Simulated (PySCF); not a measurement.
# C4H6BN: core binding energies at several levels of theory

How much do the core binding energies of C4H6BN (`C#C/C=C\BN`) depend on the level of theory, and what does each level cost?

Computed with PySCF 2.14.0, with density-fitted response routines of our own, on a single molecule in the gas phase. Atoms count from 0, in the outputs and in this text.

## 1. Starting geometry

12 atoms, charge 0, multiplicity 1; geometry from: PBE0-D3(BJ)/def2-SVP.

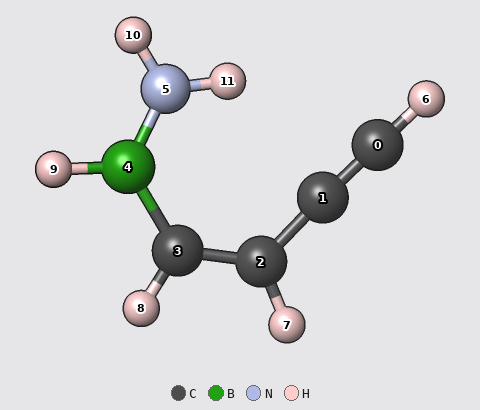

The starting geometry (carbon dark grey, boron green, nitrogen light blue, hydrogen pink), atoms numbered; sticks join atoms by distance.

## 2. Core holes by ΔSCF: SCAN, X2C

The job: settings as JSON, then the geometry in Å.

```
{"job": {"kind": "xps"}, "charge": 0, "multiplicity": 1}
C      1.792051     1.576401    -0.673972
C      1.489285     0.401611    -0.589007
C      1.190194    -0.988191    -0.509436
C     -0.005620    -1.531169    -0.187467
B     -1.338038    -0.793622     0.195282
N     -1.495865     0.582625     0.080730
H      2.065473     2.612829    -0.747790
H      2.041799    -1.642356    -0.738710
H     -0.022489    -2.627347    -0.182740
H     -2.276584    -1.440569     0.608808
H     -2.353303     1.052209     0.337319
H     -0.759646     1.198219    -0.245653
```

With the program's defaults for keys left out, this is: delta-SCF UKS SCAN, pcX-2 on the ionised atom, pcseg-1 elsewhere, spin-free X2C.

On the command line:

```
> OMP_NUM_THREADS=1 python probes_run.py task.json out
```

This one command runs all jobs of the session in turn.

Output:

```text
ground state, core basis on atom 0 (C), 145 functions
  cycle   1  E = -235.45930594  |g| = 5.44e-01
  cycle   2  E = -235.39717482  |g| = 7.16e-01
  cycle   3  E = -235.52215999  |g| = 2.21e-01
  cycle   4  E = -235.53596230  |g| = 6.38e-02
  cycle   5  E = -235.53670542  |g| = 3.84e-02
  cycle   6  E = -235.53709345  |g| = 9.81e-03
  cycle   7  E = -235.53710787  |g| = 6.54e-03
  cycle   8  E = -235.53712019  |g| = 1.25e-03
  cycle   9  E = -235.53712074  |g| = 3.15e-04
  E(ground) = -235.54963738 Eh
hole in C 1s of atom 0
  cycle   1  E = -224.28042015  |g| = 1.51e+00
  cycle   2  E = -221.23246202  |g| = 2.49e+00
  cycle   3  E = -224.42034231  |g| = 7.98e-01
  cycle   4  E = -224.68404173  |g| = 5.82e-01
  cycle   5  E = -224.84244740  |g| = 2.35e-01
  cycle   6  E = -224.86842255  |g| = 5.59e-02
  cycle   7  E = -224.87019504  |g| = 2.16e-02
  cycle   8  E = -224.87055587  |g| = 1.40e-02
  cycle   9  E = -224.87075809  |g| = 7.55e-03
  cycle  10  E = -224.87089749  |g| = 5.75e-03
  cycle  11  E = -224.87096081  |g| = 3.50e-03
  cycle  12  E = -224.87097271  |g| = 2.51e-03
  cycle  13  E = -224.87097865  |g| = 9.37e-04
  cycle  14  E = -224.87098120  |g| = 4.81e-04
  E(ion) = -224.88248780 Eh   <S^2> = 0.8473   hole on atom = 1.000   binding energy = 290.268 eV
ground state, core basis on atom 1 (C), 145 functions
  cycle   1  E = -235.53749589  |g| = 6.47e-02
  cycle   2  E = -235.53555826  |g| = 8.98e-02
  cycle   3  E = -235.53708685  |g| = 5.00e-02
  cycle   4  E = -235.53776522  |g| = 9.34e-03
  cycle   5  E = -235.53778995  |g| = 2.10e-03
  cycle   6  E = -235.53779101  |g| = 5.15e-04
  cycle   7  E = -235.53779094  |g| = 2.09e-04
  E(ground) = -235.55058854 Eh
hole in C 1s of atom 1
  cycle   1  E = -224.27341569  |g| = 1.51e+00
  cycle   2  E = -219.35540090  |g| = 2.85e+00
  cycle   3  E = -223.92377208  |g| = 1.07e+00
  cycle   4  E = -224.63767758  |g| = 6.40e-01
  cycle   5  E = -224.78349226  |g| = 3.44e-01
  cycle   6  E = -224.82527758  |g| = 1.85e-01
  cycle   7  E = -224.84629844  |g| = 3.32e-02
  cycle   8  E = -224.84718670  |g| = 1.81e-02
  cycle   9  E = -224.84758151  |g| = 1.14e-02
  cycle  10  E = -224.84785983  |g| = 1.01e-02
  cycle  11  E = -224.84818856  |g| = 7.73e-03
  cycle  12  E = -224.84840004  |g| = 5.08e-03
  cycle  13  E = -224.84849297  |g| = 3.66e-03
  cycle  14  E = -224.84854858  |g| = 2.20e-03
  cycle  15  E = -224.84857427  |g| = 1.35e-03
  cycle  16  E = -224.84858189  |g| = 6.16e-04
  cycle  17  E = -224.84858316  |g| = 5.08e-04
  cycle  18  E = -224.84858301  |g| = 4.51e-04
  E(ion) = -224.85968456 Eh   <S^2> = 0.9329   hole on atom = 1.000   binding energy = 290.914 eV
ground state, core basis on atom 2 (C), 145 functions
  cycle   1  E = -235.53438019  |g| = 5.96e-02
  cycle   2  E = -235.53378915  |g| = 5.17e-02
  cycle   3  E = -235.53360965  |g| = 5.58e-02
  cycle   4  E = -235.53447617  |g| = 1.26e-02
  cycle   5  E = -235.53451805  |g| = 2.19e-03
  cycle   6  E = -235.53451941  |g| = 3.79e-04
  E(ground) = -235.54696057 Eh
hole in C 1s of atom 2
  cycle   1  E = -224.25412190  |g| = 1.51e+00
  cycle   2  E = -222.39229489  |g| = 2.29e+00
  cycle   3  E = -224.40607321  |g| = 8.82e-01
  cycle   4  E = -224.67281877  |g| = 5.21e-01
  cycle   5  E = -224.79134741  |g| = 2.79e-01
  cycle   6  E = -224.83298326  |g| = 9.00e-02
  cycle   7  E = -224.83621985  |g| = 4.25e-02
  cycle   8  E = -224.83721038  |g| = 1.51e-02
  cycle   9  E = -224.83741132  |g| = 7.38e-03
  cycle  10  E = -224.83751826  |g| = 4.79e-03
  cycle  11  E = -224.83763406  |g| = 3.70e-03
  cycle  12  E = -224.83775261  |g| = 2.79e-03
  cycle  13  E = -224.83779288  |g| = 2.00e-03
  cycle  14  E = -224.83781547  |g| = 1.01e-03
  cycle  15  E = -224.83781749  |g| = 7.07e-04
  cycle  16  E = -224.83781691  |g| = 4.69e-04
  E(ion) = -224.84941325 Eh   <S^2> = 0.8549   hole on atom = 1.000   binding energy = 291.095 eV
ground state, core basis on atom 3 (C), 145 functions
  cycle   1  E = -235.53310721  |g| = 6.17e-02
  cycle   2  E = -235.53231058  |g| = 6.07e-02
  cycle   3  E = -235.53277389  |g| = 4.29e-02
  cycle   4  E = -235.53330422  |g| = 6.32e-03
  cycle   5  E = -235.53331680  |g| = 1.15e-03
  cycle   6  E = -235.53331780  |g| = 6.98e-04
  cycle   7  E = -235.53331868  |g| = 2.27e-04
  E(ground) = -235.54555114 Eh
hole in C 1s of atom 3
  cycle   1  E = -224.29217916  |g| = 1.51e+00
  cycle   2  E = -222.85302757  |g| = 2.14e+00
  cycle   3  E = -224.58152216  |g| = 7.10e-01
  cycle   4  E = -224.67309377  |g| = 5.77e-01
  cycle   5  E = -224.85679768  |g| = 2.23e-01
  cycle   6  E = -224.88234059  |g| = 5.26e-02
  cycle   7  E = -224.88381329  |g| = 2.34e-02
  cycle   8  E = -224.88410730  |g| = 1.10e-02
  cycle   9  E = -224.88425309  |g| = 5.67e-03
  cycle  10  E = -224.88433055  |g| = 4.23e-03
  cycle  11  E = -224.88439016  |g| = 3.73e-03
  cycle  12  E = -224.88442674  |g| = 1.61e-03
  cycle  13  E = -224.88443410  |g| = 7.68e-04
  cycle  14  E = -224.88443625  |g| = 4.13e-04
  E(ion) = -224.89567197 Eh   <S^2> = 0.8362   hole on atom = 1.000   binding energy = 289.798 eV
ground state, core basis on atom 4 (B), 145 functions
  cycle   1  E = -235.52635435  |g| = 5.09e-02
  cycle   2  E = -235.52571907  |g| = 5.25e-02
  cycle   3  E = -235.52615759  |g| = 3.56e-02
  cycle   4  E = -235.52653240  |g| = 1.03e-02
  cycle   5  E = -235.52655649  |g| = 4.23e-03
  cycle   6  E = -235.52656159  |g| = 6.31e-04
  cycle   7  E = -235.52656130  |g| = 3.04e-04
  E(ground) = -235.53960539 Eh
hole in B 1s of atom 4
  cycle   1  E = -227.93725798  |g| = 1.17e+00
  cycle   2  E = -226.14337494  |g| = 1.88e+00
  cycle   3  E = -228.02303858  |g| = 6.58e-01
  cycle   4  E = -228.25353147  |g| = 4.13e-01
  cycle   5  E = -228.33849117  |g| = 1.54e-01
  cycle   6  E = -228.34398586  |g| = 1.20e-01
  cycle   7  E = -228.35155050  |g| = 2.97e-02
  cycle   8  E = -228.35207866  |g| = 1.30e-02
  cycle   9  E = -228.35220522  |g| = 8.72e-03
  cycle  10  E = -228.35230331  |g| = 5.30e-03
  cycle  11  E = -228.35236794  |g| = 3.17e-03
  cycle  12  E = -228.35238327  |g| = 1.70e-03
  cycle  13  E = -228.35239046  |g| = 1.14e-03
  cycle  14  E = -228.35239234  |g| = 1.12e-03
  cycle  15  E = -228.35239575  |g| = 6.07e-04
  cycle  16  E = -228.35239731  |g| = 5.09e-04
  cycle  17  E = -228.35239924  |g| = 4.63e-04
  E(ion) = -228.36589709 Eh   <S^2> = 0.8209   hole on atom = 1.000   binding energy = 195.207 eV
ground state, core basis on atom 5 (N), 145 functions
  cycle   1  E = -235.54559893  |g| = 7.19e-02
  cycle   2  E = -235.54560265  |g| = 7.42e-03
  cycle   3  E = -235.54557338  |g| = 1.27e-02
  cycle   4  E = -235.54561001  |g| = 4.74e-03
  cycle   5  E = -235.54561683  |g| = 5.20e-04
  cycle   6  E = -235.54561701  |g| = 1.64e-04
  E(ground) = -235.55557290 Eh
hole in N 1s of atom 5
  cycle   1  E = -219.96041251  |g| = 1.86e+00
  cycle   2  E = -219.01751423  |g| = 2.16e+00
  cycle   3  E = -220.50873490  |g| = 5.09e-01
  cycle   4  E = -220.46611949  |g| = 5.15e-01
  cycle   5  E = -220.65205199  |g| = 1.45e-01
  cycle   6  E = -220.65855607  |g| = 1.08e-01
  cycle   7  E = -220.66466521  |g| = 3.39e-02
  cycle   8  E = -220.66524806  |g| = 7.24e-03
  cycle   9  E = -220.66528238  |g| = 2.21e-03
  cycle  10  E = -220.66528569  |g| = 1.18e-03
  cycle  11  E = -220.66528668  |g| = 5.71e-04
  cycle  12  E = -220.66528716  |g| = 4.17e-04
  E(ion) = -220.67397925 Eh   <S^2> = 0.7645   hole on atom = 1.000   binding energy = 404.949 eV
```

Wall time 30 s (1 thread of Intel Xeon 6975P-C, shared host); peak memory 0.51 GiB.

The holes in one table. −ε is the ground-state orbital energy:

| hole | stands for | environment | ΔSCF (eV) | −ε (eV) | ⟨S²⟩ |
| --- | --- | --- | --- | --- | --- |
| C1s on C0 | C0 | terminal alkyne carbon | 290.27 | 273.9 | 0.847 |
| C1s on C1 | C1 | alkyne carbon | 290.91 (doubtful) | 274.1 | 0.933 |
| C1s on C2 | C2 | alkene CH | 291.10 (doubtful) | 274.6 | 0.855 |
| C1s on C3 | C3 | alkene CH | 289.80 | 273.5 | 0.836 |
| B1s on B4 | B4 | boron bonded to C, N, H | 195.21 | 179.6 | 0.821 |
| N1s on N5 | N5 | nitrogen bonded to B, 2 H | 404.95 | 385.9 | 0.764 |

Doubtful: the ion did not converge, its hole moved, or its ⟨S²⟩ is well above 0.75. Rows just under that mark are hardly safer.

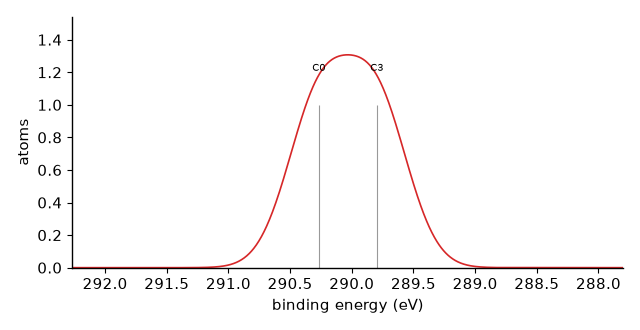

The C1s photoelectron lines, weighted by the number of atoms. Only 2 of the 4 C atoms are covered by sound results. Lines are broadened to a width of 0.60 eV (Gaussian).

## 3. Core holes by ΔSCF: B3LYP, X2C

Same as in step 2 but for these lines:

```diff
@@ -1,2 +1,2 @@
-{"job": {"kind": "xps"}, "charge": 0, "multiplicity": 1}
+{"job": {"kind": "xps", "xc": "B3LYP"}, "charge": 0, "multiplicity": 1}
 C      1.792051     1.576401    -0.673972
```

Level: delta-SCF UKS B3LYP, pcX-2 on the ionised atom, pcseg-1 elsewhere, spin-free X2C.

Output:

```text
ground state, core basis on atom 0 (C), 145 functions
  cycle   1  E = -235.62474208  |g| = 4.66e-01
  cycle   2  E = -235.60054698  |g| = 5.68e-01
  cycle   3  E = -235.67686010  |g| = 1.22e-01
  cycle   4  E = -235.68063618  |g| = 3.06e-02
  cycle   5  E = -235.68084962  |g| = 1.52e-02
  cycle   6  E = -235.68090982  |g| = 3.39e-03
  cycle   7  E = -235.68091264  |g| = 7.03e-04
  cycle   8  E = -235.68091258  |g| = 4.95e-04
  E(ground) = -235.68098737 Eh
hole in C 1s of atom 0
  cycle   1  E = -224.42713881  |g| = 1.51e+00
  cycle   2  E = -222.77213920  |g| = 2.22e+00
  cycle   3  E = -224.82797360  |g| = 5.31e-01
  cycle   4  E = -224.91560329  |g| = 3.83e-01
  cycle   5  E = -224.99750710  |g| = 1.42e-01
  cycle   6  E = -225.00616220  |g| = 3.79e-02
  cycle   7  E = -225.00694135  |g| = 9.23e-03
  cycle   8  E = -225.00701353  |g| = 4.71e-03
  cycle   9  E = -225.00703790  |g| = 2.69e-03
  cycle  10  E = -225.00705562  |g| = 1.94e-03
  cycle  11  E = -225.00706169  |g| = 7.19e-04
  cycle  12  E = -225.00706242  |g| = 2.96e-04
  E(ion) = -225.00711946 Eh   <S^2> = 0.7829   hole on atom = 1.000   binding energy = 290.451 eV
ground state, core basis on atom 1 (C), 145 functions
  cycle   1  E = -235.68157562  |g| = 4.55e-02
  cycle   2  E = -235.68119741  |g| = 4.40e-02
  cycle   3  E = -235.68140007  |g| = 3.32e-02
  cycle   4  E = -235.68167250  |g| = 5.00e-03
  cycle   5  E = -235.68168075  |g| = 9.56e-04
  cycle   6  E = -235.68168095  |g| = 1.42e-04
  E(ground) = -235.68170404 Eh
hole in C 1s of atom 1
  cycle   1  E = -224.42155477  |g| = 1.52e+00
  cycle   2  E = -223.42103443  |g| = 2.01e+00
  cycle   3  E = -224.81402210  |g| = 6.13e-01
  cycle   4  E = -224.92360168  |g| = 3.39e-01
  cycle   5  E = -224.97809026  |g| = 9.71e-02
  cycle   6  E = -224.98336335  |g| = 3.73e-02
  cycle   7  E = -224.98412295  |g| = 1.16e-02
  cycle   8  E = -224.98424652  |g| = 4.49e-03
  cycle   9  E = -224.98431526  |g| = 2.84e-03
  cycle  10  E = -224.98435128  |g| = 2.55e-03
  cycle  11  E = -224.98435960  |g| = 6.38e-04
  cycle  12  E = -224.98436119  |g| = 3.26e-04
  E(ion) = -224.98440066 Eh   <S^2> = 0.7881   hole on atom = 1.000   binding energy = 291.088 eV
ground state, core basis on atom 2 (C), 145 functions
  cycle   1  E = -235.67832791  |g| = 4.37e-02
  cycle   2  E = -235.67823604  |g| = 2.55e-02
  cycle   3  E = -235.67826483  |g| = 2.26e-02
  cycle   4  E = -235.67839161  |g| = 5.20e-03
  cycle   5  E = -235.67839874  |g| = 6.64e-04
  cycle   6  E = -235.67839923  |g| = 2.20e-04
  E(ground) = -235.67855194 Eh
hole in C 1s of atom 2
  cycle   1  E = -224.40446319  |g| = 1.52e+00
  cycle   2  E = -223.16817038  |g| = 2.10e+00
  cycle   3  E = -224.74385631  |g| = 6.74e-01
  cycle   4  E = -224.87011317  |g| = 4.53e-01
  cycle   5  E = -224.96948976  |g| = 1.26e-01
  cycle   6  E = -224.97646851  |g| = 5.00e-02
  cycle   7  E = -224.97759650  |g| = 1.36e-02
  cycle   8  E = -224.97770532  |g| = 5.38e-03
  cycle   9  E = -224.97773415  |g| = 2.66e-03
  cycle  10  E = -224.97774984  |g| = 1.34e-03
  cycle  11  E = -224.97776139  |g| = 6.63e-04
  cycle  12  E = -224.97776166  |g| = 2.46e-04
  E(ion) = -224.97788448 Eh   <S^2> = 0.7762   hole on atom = 1.000   binding energy = 291.180 eV
ground state, core basis on atom 3 (C), 145 functions
  cycle   1  E = -235.67720922  |g| = 4.39e-02
  cycle   2  E = -235.67698097  |g| = 3.39e-02
  cycle   3  E = -235.67709611  |g| = 2.65e-02
  cycle   4  E = -235.67729132  |g| = 9.44e-04
  cycle   5  E = -235.67729135  |g| = 2.39e-04
  E(ground) = -235.67750790 Eh
hole in C 1s of atom 3
  cycle   1  E = -224.44110089  |g| = 1.52e+00
  cycle   2  E = -223.32037546  |g| = 2.03e+00
  cycle   3  E = -224.84753237  |g| = 5.54e-01
  cycle   4  E = -224.89499857  |g| = 4.65e-01
  cycle   5  E = -225.01222807  |g| = 1.47e-01
  cycle   6  E = -225.02276828  |g| = 3.06e-02
  cycle   7  E = -225.02322702  |g| = 1.23e-02
  cycle   8  E = -225.02330532  |g| = 4.28e-03
  cycle   9  E = -225.02332852  |g| = 1.69e-03
  cycle  10  E = -225.02334159  |g| = 8.93e-04
  cycle  11  E = -225.02334427  |g| = 3.05e-04
  E(ion) = -225.02350490 Eh   <S^2> = 0.7771   hole on atom = 1.000   binding energy = 289.910 eV
ground state, core basis on atom 4 (B), 145 functions
  cycle   1  E = -235.67271416  |g| = 3.31e-02
  cycle   2  E = -235.67271569  |g| = 1.25e-02
  cycle   3  E = -235.67270780  |g| = 1.33e-02
  cycle   4  E = -235.67275161  |g| = 3.21e-03
  cycle   5  E = -235.67275508  |g| = 3.50e-04
  E(ground) = -235.67281652 Eh
hole in B 1s of atom 4
  cycle   1  E = -228.06840012  |g| = 1.17e+00
  cycle   2  E = -226.64902325  |g| = 1.77e+00
  cycle   3  E = -228.28583022  |g| = 5.32e-01
  cycle   4  E = -228.43193866  |g| = 3.25e-01
  cycle   5  E = -228.48115698  |g| = 1.10e-01
  cycle   6  E = -228.48556862  |g| = 5.96e-02
  cycle   7  E = -228.48725892  |g| = 2.00e-02
  cycle   8  E = -228.48746218  |g| = 4.47e-03
  cycle   9  E = -228.48747836  |g| = 2.95e-03
  cycle  10  E = -228.48748651  |g| = 1.30e-03
  cycle  11  E = -228.48748990  |g| = 7.89e-04
  cycle  12  E = -228.48749047  |g| = 3.33e-04
  E(ion) = -228.48752878 Eh   <S^2> = 0.7683   hole on atom = 1.000   binding energy = 195.522 eV
ground state, core basis on atom 5 (N), 145 functions
  cycle   1  E = -235.68839540  |g| = 5.33e-02
  cycle   2  E = -235.68832514  |g| = 2.45e-02
  cycle   3  E = -235.68830579  |g| = 2.62e-02
  cycle   4  E = -235.68845367  |g| = 2.48e-03
  cycle   5  E = -235.68845455  |g| = 7.84e-04
  cycle   6  E = -235.68845544  |g| = 1.56e-04
  E(ground) = -235.68844463 Eh
hole in N 1s of atom 5
  cycle   1  E = -220.11361951  |g| = 1.87e+00
  cycle   2  E = -219.54859273  |g| = 2.02e+00
  cycle   3  E = -220.75155360  |g| = 3.44e-01
  cycle   4  E = -220.76317222  |g| = 2.66e-01
  cycle   5  E = -220.80716825  |g| = 6.80e-02
  cycle   6  E = -220.80918822  |g| = 3.19e-02
  cycle   7  E = -220.80967312  |g| = 1.20e-02
  cycle   8  E = -220.80974613  |g| = 1.85e-03
  cycle   9  E = -220.80974880  |g| = 6.52e-04
  cycle  10  E = -220.80974819  |g| = 3.69e-04
  E(ion) = -220.80980468 Eh   <S^2> = 0.7582   hole on atom = 1.000   binding energy = 404.868 eV
```

It took 31 s on 1 thread of Intel Xeon 6975P-C, shared host; peak memory 0.56 GiB.

Binding energies by hole, beside the orbital energy of the ground state; the difference holds orbital relaxation and, for a density functional, its self-interaction error:

| hole | stands for | environment | ΔSCF (eV) | −ε (eV) | ⟨S²⟩ |
| --- | --- | --- | --- | --- | --- |
| C1s on C0 | C0 | terminal alkyne carbon | 290.45 | 277.3 | 0.783 |
| C1s on C1 | C1 | alkyne carbon | 291.09 | 277.5 | 0.788 |
| C1s on C2 | C2 | alkene CH | 291.18 | 277.9 | 0.776 |
| C1s on C3 | C3 | alkene CH | 289.91 | 276.8 | 0.777 |
| B1s on B4 | B4 | boron bonded to C, N, H | 195.52 | 183.2 | 0.768 |
| N1s on N5 | N5 | nitrogen bonded to B, 2 H | 404.87 | 389.7 | 0.758 |

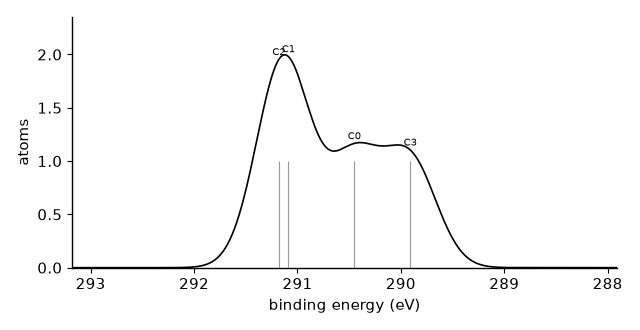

The C1s photoelectron lines, weighted by the number of atoms. Lines are broadened to a width of 0.60 eV (Gaussian).

(Part 1 of 4 ends here.)
